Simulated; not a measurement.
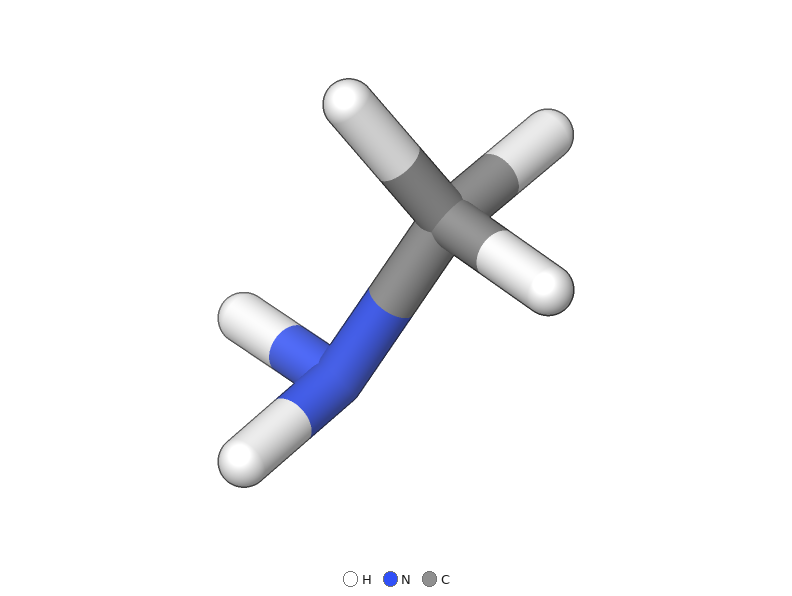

Computed geometry: PBE0-D4/def2-TZVP optimisation. Properties computed with RKS PBE0-D4/def2-TZVP.

Predict the main results.

The species is CH5N.
- dipole moment: 1.35 D
- dispersion correction: −4.4 kJ/mol

Run time: the PBE0-D4/def2-TZVP relaxation behind this (7 atoms in its input) took 3.2 s on 4 threads of Arm Neoverse V1. The host was shared with other jobs. The program was a development build.
